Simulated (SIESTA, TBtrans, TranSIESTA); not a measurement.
# Au chain with one bond drawn out by 0.3 Å: electron transport, first of a series

Aim: the trend of the conductance over a series that starts from Au chain with one bond drawn out by 0.3 Å. The current runs along the third cell vector; the first and last atoms are layers of the leads.

Main program and level: SIESTA 5.4.2, TranSIESTA 5.4.2 and TBtrans 5.4.2; PBE, numerical atomic orbitals (DZP), PseudoDojo norm-conserving files converted to PSML; Green functions with half-infinite leads, in the first sound run; inputs show where later runs differ.

## 1. The starting structure

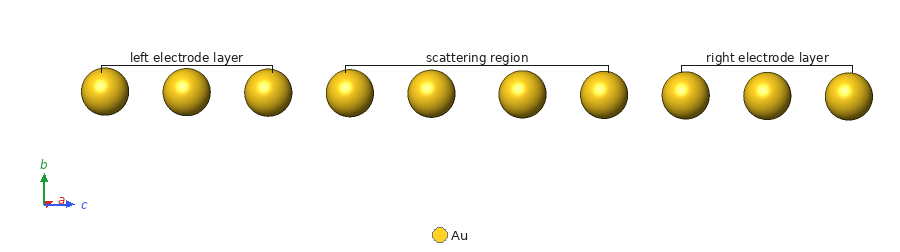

The cell as given, from the side, with the c axis across the page (gold yellow).

The cell holds 10 atoms: 10 Au. Its edges and angles: a = 9.000 Å, b = 9.000 Å, c = 26.300 Å, α = 90.0°, β = 90.0°, γ = 90.0°. Regions: left electrode layer, 3 atoms (3 Au); scattering region, 4 atoms (4 Au); right electrode layer, 3 atoms (3 Au). Vacuum lies along a and b. The structure's axis is c.

Coordinates:

```
Au
1.0
     9.00000    0.00000    0.00000
     0.00000    9.00000    0.00000
     0.00000    0.00000   26.30000
Au
10
Direct
  0.50000 0.50000 0.04943
  0.50000 0.50000 0.14829
  0.50000 0.50000 0.24715
  0.50000 0.50000 0.34601
  0.50000 0.50000 0.44487
  0.50000 0.50000 0.55513
  0.50000 0.50000 0.65399
  0.50000 0.50000 0.75285
  0.50000 0.50000 0.85171
  0.50000 0.50000 0.95057
```

## 2. The electrode

First the electrode alone: a periodic run of one principal layer, saved for the self-energies. Its Fermi level is the reference for all that follows.

ELEC.fdf reads:

```
SystemLabel ELEC
NumberOfAtoms 3
NumberOfSpecies 1
%block ChemicalSpeciesLabel
  1 79 Au
%endblock ChemicalSpeciesLabel
LatticeConstant 1.0 Ang
%block LatticeVectors
  9.000000 0.000000 0.000000
  0.000000 9.000000 0.000000
  0.000000 0.000000 7.800000
%endblock LatticeVectors
AtomicCoordinatesFormat Ang
%block AtomicCoordinatesAndAtomicSpecies
  4.500000 4.500000 1.300000 1
  4.500000 4.500000 3.900000 1
  4.500000 4.500000 6.500000 1
%endblock AtomicCoordinatesAndAtomicSpecies
XC.Functional GGA
XC.Authors PBE
PAO.BasisSize DZP
PAO.EnergyShift 0.01 Ry
PAO.SplitNorm 0.15
Mesh.Cutoff 300 Ry
ElectronicTemperature 300 K
Spin non-polarized
MaxSCFIterations 200
SCF.MustConverge true
SCF.DM.Tolerance 0.0001
SCF.H.Tolerance 0.001 eV
SCF.Mixer.Method Pulay
SCF.Mixer.Weight 0.1
SCF.Mixer.History 10
WriteMullikenPop 1
%block kgrid.MonkhorstPack
  1 0 0 0.0
  0 1 0 0.0
  0 0 40 0.0
%endblock kgrid.MonkhorstPack
Diag.ParallelOverK true
TS.HS.Save true
TS.DE.Save true
```

Launch:

```sh
$ OMP_NUM_THREADS=1 mpirun -n 2 siesta ELEC.fdf > s0.lead.out
```

Log:

```text
[set-up: chosen lines alone; mixer, timer, moment and ruler lines and repeats of a warning are left out throughout]
                           *  WELCOME TO SIESTA  *
reinit: Reading from file ELEC.fdf
reinit: System Label: ELEC
Semicore shell(s) with  8 electrons included in the valence for Au
%block PAO.Basis                 # Define Basis set
# WARNING: This information might be incomplete!
Au                    5                    # Species label, number of l-shells
 n=5   0   1                         # n, l, Nzeta
   2.437
   1.000
 n=6   0   2                         # n, l, Nzeta
   6.130      4.444
   1.000      1.000
 n=5   1   1                         # n, l, Nzeta
   2.867
   1.000
 n=6   1   1                         # n, l, Nzeta
   6.130
   1.000
 n=5   2   2                         # n, l, Nzeta
   4.668      3.122
   1.000      1.000
%endblock PAO.Basis
siesta: System type = chain
initatomlists: Number of atoms, orbitals, and projectors:      3    57    75
redata: Spin configuration                          = none
redata: Mesh Cutoff                                 =   300.0000 Ry
redata: Max. number of SCF Iter                     =      200
Total number of electrons:    57.000000
siesta: k-grid: Number of k-points = 21
Attempting to read DM from file... Failed...
InitMesh: MESH = 96 x 96 x 90 = 829440
InitMesh: Mesh cutoff (required, used) =   300.000   314.456 Ry
[...]
iscf     Eharris(eV)        E_KS(eV)     FreeEng(eV)     dDmax    Ef(eV) dHmax(eV)
   scf:    1   -12036.651964   -12069.793322   -12069.800829  2.848698 -1.172447 18.650198
   scf:    2   -12085.591232   -12078.174065   -12078.185500  0.502005 -2.370874 13.210020
   scf:    3   -12088.149033   -12086.633896   -12086.642523  1.531197 -5.346109  0.903008
   scf:    4   -12086.679911   -12086.687091   -12086.702963  0.134596 -5.117429  0.356707
   scf:    5   -12086.693511   -12086.691547   -12086.706920  0.034864 -5.230341  0.045730
   scf:    6   -12086.691497   -12086.691522   -12086.706924  0.000491 -5.233473  0.051174
   scf:    7   -12086.691103   -12086.691398   -12086.707091  0.008852 -5.222882  0.012846
   scf:    8   -12086.691464   -12086.691432   -12086.707098  0.001050 -5.224969  0.005352
mix: Pulay -- inversion failed, > SVD [rank/size] 4 / 7
   scf:    9   -12086.691456   -12086.691444   -12086.707100  0.000310 -5.225494  0.002673
   scf:   10   -12086.691446   -12086.691445   -12086.707100  0.000037 -5.225559  0.002410
   scf:   11   -12086.691448   -12086.691447   -12086.707100  0.000043 -5.225630  0.002093
   scf:   12   -12086.691455   -12086.691451   -12086.707100  0.000134 -5.225811  0.001113
   scf:   13   -12086.691459   -12086.691455   -12086.707100  0.000148 -5.226106  0.000018
   scf:   14   -12086.691455   -12086.691455   -12086.707100  0.000002 -5.226103  0.000007
SCF Convergence by DM+H criterion
max |DM_out - DM_in|         :     0.0000015187
max |H_out - H_in|      (eV) :     0.0000069675
SCF cycle converged after 14 iterations
[...]
siesta: E_KS(eV) =           -12086.6915
[...]
Max    0.000000    constrained
[...]
siesta: Final energy (eV):
siesta:  Band Struct. =   -1935.835544
siesta:       Kinetic =    3495.393377
siesta:       Hartree =    8542.808916
siesta:         Edftu =       0.000000
siesta:       Eso     =       0.000000
siesta:    Ext. field =       0.000000
siesta:         Exch. =   -2005.524824
siesta:         Corr. =    -120.420155
siesta:     Bulk bias =       0.000000
siesta:   Exch.-corr. =   -2125.944979
siesta:  Ion-electron =  -20992.085600
siesta:       Ion-ion =   -1006.863170
siesta:       Ekinion =       0.000000
siesta: D3 dispersion =       0.000000
siesta:         Total =  -12086.691455
siesta:         Fermi =      -5.226103
[...]
WARNING: BASIS_ENTHALPY and BASIS_HARRIS_ENTHALPY files are deprecated. They will be removed in future releases.
[...]
Mulliken Atomic Populations:
Atom #   charge [q] valence [e]  Species
     1     0.000000   19.000000  Au
     2     0.000000   19.000000  Au
     3    -0.000000   19.000000  Au
--------------------
 Total     0.000000
[...]
Job completed
Job completed
```

The job ended after 6.3 s (2 MPI ranks of Arm Neoverse V1, shared host; peak memory 0.41 GiB).

Numbers from this step:

* free energy: -12086.7071 eV
* Fermi energy: -5.226 eV
* orbitals: 57
* largest coupling past the next principal layer: 0 eV

SIESTA lists orbital radii in bohr. The longest on the lead's atoms, 6.13 bohr, is 3.24 Å, so two such orbitals overlap up to 6.49 Å; the nearest atoms of layers two apart are 10.40 Å apart. The projectors of the pseudopotentials let the Hamiltonian reach a little farther than the overlap.

The open system couples each principal layer to its neighbours alone. The stored Hamiltonian has no element past the next layer.

## 3. The junction at zero bias, case stretch 0.3 Å

This step: PBE, numerical atomic orbitals (DZP), PseudoDojo norm-conserving files converted to PSML; open system by non-equilibrium Green functions (TranSIESTA 5.4.2).

Now the junction itself. A periodic cycle gives a start, then the density is found from Green functions with open boundaries, summed on a complex contour that starts below the deepest valence shell.

DEV.fdf reads:

```
SystemLabel DEV
NumberOfAtoms 10
NumberOfSpecies 1
%block ChemicalSpeciesLabel
  1 79 Au
%endblock ChemicalSpeciesLabel
LatticeConstant 1.0 Ang
%block LatticeVectors
  9.000000 0.000000 0.000000
  0.000000 9.000000 0.000000
  0.000000 0.000000 26.300000
%endblock LatticeVectors
AtomicCoordinatesFormat Ang
%block AtomicCoordinatesAndAtomicSpecies
  4.500000 4.500000 1.300000 1
  4.500000 4.500000 3.900000 1
  4.500000 4.500000 6.500000 1
  4.500000 4.500000 9.100000 1
  4.500000 4.500000 11.700000 1
  4.500000 4.500000 14.600000 1
  4.500000 4.500000 17.200000 1
  4.500000 4.500000 19.800000 1
  4.500000 4.500000 22.400000 1
  4.500000 4.500000 25.000000 1
%endblock AtomicCoordinatesAndAtomicSpecies
XC.Functional GGA
XC.Authors PBE
PAO.BasisSize DZP
PAO.EnergyShift 0.01 Ry
PAO.SplitNorm 0.15
Mesh.Cutoff 300 Ry
ElectronicTemperature 300 K
Spin non-polarized
MaxSCFIterations 200
SCF.MustConverge true
SCF.DM.Tolerance 0.002
SCF.H.Tolerance 0.03 eV
TS.SCF.DM.Tolerance 0.0001
TS.SCF.H.Tolerance 2.205e-04 Ry
SCF.Mixer.Method Pulay
SCF.Mixer.Weight 0.1
SCF.Mixer.History 10
WriteMullikenPop 1
%block kgrid.MonkhorstPack
  1 0 0 0.0
  0 1 0 0.0
  0 0 6 0.0
%endblock kgrid.MonkhorstPack
%block TS.Elecs
  Left
  Right
%endblock TS.Elecs
%block TS.Elec.Left
  HS ELEC.TSHS
  DM-init bulk
  chemical-potential Left
  semi-inf-direction -A3
  electrode-position 1
  bulk true
  Eta 0.0001 eV
  Out-of-core true
  tbt.Out-of-core false
%endblock TS.Elec.Left
%block TS.Elec.Right
  HS ELEC.TSHS
  DM-init bulk
  chemical-potential Right
  semi-inf-direction +A3
  electrode-position end -1
  bulk true
  Eta 0.0001 eV
  Out-of-core true
  tbt.Out-of-core false
%endblock TS.Elec.Right
%block TS.ChemPots
  Left
  Right
%endblock TS.ChemPots
%block TS.ChemPot.Left
  mu V/2
  contour.eq
    begin
      C-Left
      T-Left
    end
%endblock TS.ChemPot.Left
%block TS.Contour.C-Left
  part circle
  from -130.0 eV + V/2 to -10 kT + V/2
  points 40
  method g-legendre
%endblock TS.Contour.C-Left
%block TS.Contour.T-Left
  part tail
  from prev to inf
  points 10
  method g-fermi
%endblock TS.Contour.T-Left
%block TS.ChemPot.Right
  mu -V/2
  contour.eq
    begin
      C-Right
      T-Right
    end
%endblock TS.ChemPot.Right
%block TS.Contour.C-Right
  part circle
  from -130.0 eV - V/2 to -10 kT - V/2
  points 40
  method g-legendre
%endblock TS.Contour.C-Right
%block TS.Contour.T-Right
  part tail
  from prev to inf
  points 10
  method g-fermi
%endblock TS.Contour.T-Right
TS.Elecs.Neglect.Principal true
TS.Contours.Eq.Pole 2.5 eV
%block TS.Contours.nEq
  neq
%endblock TS.Contours.nEq
%block TS.Contour.nEq.neq
  part line
  from -|V|/2 - 5 kT to |V|/2 + 5 kT
  delta 0.02 eV
  method mid-rule
%endblock TS.Contour.nEq.neq
SaveElectrostaticPotential true
DM.UseSaveDM true
SolutionMethod transiesta
TS.Voltage 0 eV
TS.SCF.dQ.Converge false
TS.Contours.nEq.Eta 0.005 eV
```

Launch:

```sh
$ OMP_NUM_THREADS=1 mpirun -n 2 siesta DEV.fdf > s0.scf0.out
```

Log:

```text
[set-up: chosen lines alone; mixer, timer, moment and ruler lines and repeats of a warning are left out throughout]
                           *  WELCOME TO SIESTA  *
reinit: Reading from file DEV.fdf
reinit: System Label: DEV
Semicore shell(s) with  8 electrons included in the valence for Au
# WARNING: This information might be incomplete!
siesta: System type = chain
initatomlists: Number of atoms, orbitals, and projectors:     10   190   250
redata: Spin configuration                          = none
redata: Mesh Cutoff                                 =   300.0000 Ry
redata: Max. number of SCF Iter                     =      200
Total number of electrons:   190.000000
siesta: k-grid: Number of k-points = 4
ts: Voltage                                         =    0.0000 Volts
ts: Electronic temperature                          =  300.000000 K
ts: Solution method                                 =    BTD
ts:           >> Electrodes <<
ts: >> Left
ts:   Semi-infinite direction for electrode         = negative wrt. E3
ts:   Chemical shift                                =    0.000000 eV
ts:   Electronic temperature                        =  300.000000 K
ts:   Bulk H, S in electrode region                 =    T
ts: >> Right
ts:   Semi-infinite direction for electrode         = positive wrt. E3
ts:   Chemical shift                                =    0.000000 eV
ts:   Electronic temperature                        =  300.000000 K
ts:   Bulk H, S in electrode region                 =    T
ts:            >> Residual contour <<
ts:    Number of poles                              =   16
ts:          >> Equilibrium contour <<
 Left principal cell is perfect!
 Right principal cell is perfect!
Attempting to read DM, EDM from TSDE file... Failed...
Attempting to read DM from file... Failed...
transiesta: Initialization run using siesta
InitMesh: MESH = 96 x 96 x 288 = 2654208
InitMesh: Mesh cutoff (required, used) =   300.000   314.456 Ry
[...]
iscf     Eharris(eV)        E_KS(eV)     FreeEng(eV)     dDmax    Ef(eV) dHmax(eV)
   scf:    1   -40118.854162   -40230.936356   -40230.956865  2.873517 -1.236714 21.215674
   scf:    2   -40212.994189   -40241.091723   -40241.098669  0.528064 -2.146950 37.809323
   scf:    3   -40236.754168   -40238.944561   -40238.951392  0.018404 -2.110344 39.125834
   scf:    4   -40155.135529   -40251.939971   -40252.025354  1.637609 -4.895012 23.126233
   scf:    5   -40295.647759   -40278.147574   -40278.227205  0.430762 -5.365280 14.895930
   scf:    6   -40287.107516   -40283.008735   -40283.078143  0.106165 -5.366784 11.136641
   scf:    7   -40288.568350   -40286.078077   -40286.143704  0.100535 -5.358245  7.674744
   scf:    8   -40286.925550   -40286.511674   -40286.576819  0.026668 -5.331497  6.854068
   scf:    9   -40289.407633   -40288.481466   -40288.531079  0.128755 -5.293341  1.954232
   scf:   10   -40287.439775   -40288.039985   -40288.101108  0.102549 -5.272548  3.631899
   scf:   11   -40288.764380   -40288.650718   -40288.703867  0.070931 -5.270179  0.338558
   scf:   12   -40288.641440   -40288.650705   -40288.698475  0.034904 -5.307258  0.515499
   scf:   13   -40288.625470   -40288.652938   -40288.703679  0.028206 -5.294934  0.507224
   scf:   14   -40288.657184   -40288.659937   -40288.708689  0.018676 -5.311094  0.156226
   scf:   15   -40288.647157   -40288.656524   -40288.708415  0.019722 -5.303343  0.266399
   scf:   16   -40288.658800   -40288.659509   -40288.711001  0.010871 -5.309968  0.074627
   scf:   17   -40288.658811   -40288.659305   -40288.711285  0.005488 -5.306726  0.030956
   scf:   18   -40288.659357   -40288.659337   -40288.711285  0.001169 -5.307810  0.025435
SCF Convergence by DM+H criterion
max |DM_out - DM_in|         :     0.0011688785
max |H_out - H_in|      (eV) :     0.0254347741
SCF cycle converged after 18 iterations
[...]
*  WELCOME TO TRANSIESTA  *
[...]
transiesta: Initializing bulk DM in electrodes.
[...]
transiesta: Charge distribution, target =    190.00000
Total charge                  [Q]  :    189.98540
Device                        [D]  :     75.56056
Left                          [E1] :    56.55667
Left                 / device [C1] :     0.43409
Right                         [E2] :    56.55667
Right                / device [C2] :     0.43409
Other                         [O]  :      0.44333
Excess charge                [dQ]  : -1.46006E-02
ts-q:         D        E1        C1        E2        C2         dQ
ts-q:    75.682    56.557     0.433    56.557     0.433  0.105E+00
[...]
iscf     Eharris(eV)        E_KS(eV)     FreeEng(eV)     dDmax    Ef(eV) dHmax(eV)
ts-scf:    1   -47682.283041   -47681.697611   -47681.697611  0.028069 -5.307810  0.913809
ts-q:    75.329    56.557     0.433    56.557     0.433 -0.249E+00
ts-scf:    2   -47677.206495   -47679.686609   -47679.686609  0.069784 -5.307810  1.935576
ts-q:    75.592    56.557     0.433    56.557     0.433  0.153E-01
ts-scf:    3   -47682.670633   -47681.245566   -47681.245566  0.046671 -5.307810  0.191362
ts-q:    75.487    56.557     0.435    56.557     0.435 -0.863E-01
ts-scf:    4   -47680.199930   -47680.747687   -47680.747687  0.021977 -5.307810  0.657116
ts-q:    75.578    56.557     0.435    56.557     0.435  0.543E-02
ts-scf:    5   -47681.757564   -47681.257943   -47681.257943  0.018951 -5.307810  0.084918
ts-q:    75.553    56.557     0.435    56.557     0.435 -0.196E-01
ts-scf:    6   -47681.006711   -47681.134555   -47681.134555  0.005167 -5.307810  0.112416
ts-q:    75.551    56.557     0.435    56.557     0.435 -0.215E-01
ts-scf:    7   -47681.112940   -47681.123876   -47681.123876  0.000580 -5.307810  0.128138
ts-q:    75.568    56.557     0.435    56.557     0.435 -0.507E-02
ts-scf:    8   -47681.286214   -47681.204563   -47681.204563  0.003412 -5.307810  0.007416
ts-q:    75.565    56.557     0.435    56.557     0.435 -0.822E-02
ts-scf:    9   -47681.173316   -47681.189111   -47681.189111  0.000507 -5.307810  0.017866
ts-q:    75.568    56.557     0.435    56.557     0.435 -0.546E-02
ts-scf:   10   -47681.213288   -47681.201074   -47681.201074  0.000557 -5.307810  0.004042
ts-q:    75.567    56.557     0.435    56.557     0.435 -0.578E-02
ts-scf:   11   -47681.198532   -47681.199819   -47681.199819  0.000074 -5.307810  0.001544
SCF Convergence by DM+H criterion
max |DM_out - DM_in|         :     0.0000739705
max |H_out - H_in|      (eV) :     0.0015439196
     Q(TS) - Q(dev)          :    -0.0057775520
SCF cycle converged after 11 iterations
[...]
siesta: E_KS(eV) =           -40288.6816
[...]
Max    0.952256    constrained
[...]
Max    0.952256    constrained
[...]
transiesta: Charge distribution, target =    190.00000
Total charge                  [Q]  :    189.99422
Device                        [D]  :     75.56737
Left                          [E1] :    56.55667
Left                 / device [C1] :     0.43509
Right                         [E2] :    56.55667
Right                / device [C2] :     0.43509
Other                         [O]  :      0.44333
Excess charge                [dQ]  : -5.77755E-03
[...]
siesta: Final energy (eV):
siesta:  Band Struct. =   -6459.560564
siesta:       Kinetic =   11654.101013
siesta:       Hartree =   28314.334892
siesta:         Edftu =       0.000000
siesta:       Eso     =       0.000000
siesta:    Ext. field =       0.000000
siesta:         Exch. =   -6685.271801
siesta:         Corr. =    -401.237188
siesta:     Bulk bias =       0.000000
siesta:   Exch.-corr. =   -7086.508990
siesta:  Ion-electron =  -69659.815164
siesta:       Ion-ion =   -3510.793391
siesta:       Ekinion =       0.000000
siesta: D3 dispersion =       0.000000
siesta:         Total =  -40288.681639
ts:         E-dN  =       0.000000
ts:     Band Stru =   -2580.764217
ts:       Kinetic =    4666.308106
ts:      Ion-elec =  -70064.540437
ts:         Total =  -47681.199819
siesta:         Fermi =      -5.307810
siesta: Atomic forces (eV/Ang):
siesta:      1   -0.000000    0.000000   -0.005563
siesta:      2   -0.000000    0.000000    0.024132
siesta:      3   -0.000000   -0.000000   -0.117805
siesta:      4   -0.000000   -0.000000    0.160071
siesta:      5    0.000000   -0.000000    0.952256
siesta:      6   -0.000000   -0.000000   -0.952234
siesta:      7   -0.000000   -0.000000   -0.160082
siesta:      8    0.000000   -0.000000    0.117802
siesta:      9   -0.000000    0.000000   -0.024136
siesta:     10   -0.000000   -0.000000    0.005559
siesta: ----------------------------------------
siesta:    Tot   -0.000000   -0.000000   -0.000000
[...]
WARNING: BASIS_ENTHALPY and BASIS_HARRIS_ENTHALPY files are deprecated. They will be removed in future releases.
[...]
Mulliken Atomic Populations:
Atom #   charge [q] valence [e]  Species
     1     0.000000   19.000000  Au
     2    -0.000025   19.000025  Au
     3     0.004145   18.995855  Au
     4    -0.016132   19.016132  Au
     5     0.014896   18.985104  Au
     6     0.014899   18.985101  Au
     7    -0.016125   19.016125  Au
     8     0.004145   18.995855  Au
     9    -0.000025   19.000025  Au
    10    -0.000000   19.000000  Au
--------------------
 Total     0.005778
[...]
dhscf: Vacuum level (max, mean) =    0.104856    0.088987 eV
[...]
Job completed
Job completed
```

Elapsed: 33 s, on 2 MPI ranks; peak memory 0.65 GiB.

This step gave:

| Item | Value |
| --- | --- |
| orbitals | 190 |
| excess charge of the open region | -0.00578 e |

The open region is not held to a fixed charge; it ends 0.0058 electron under neutrality, which is small.

(Part 1 of 3 ends here.)

[Logs are printed without paths, hosts, clocks, repeated set-up lines and the standing remarks that a program may print on its own settings, such as how far it seeks lower states.]

[Hosts, paths, dates, database ids (printed as entryN), source tags and the programs' standing remarks are cut or masked in the printed files.]

[The hand estimate by Mott's formula is printed only where it lies within 25 % of the full integral.]
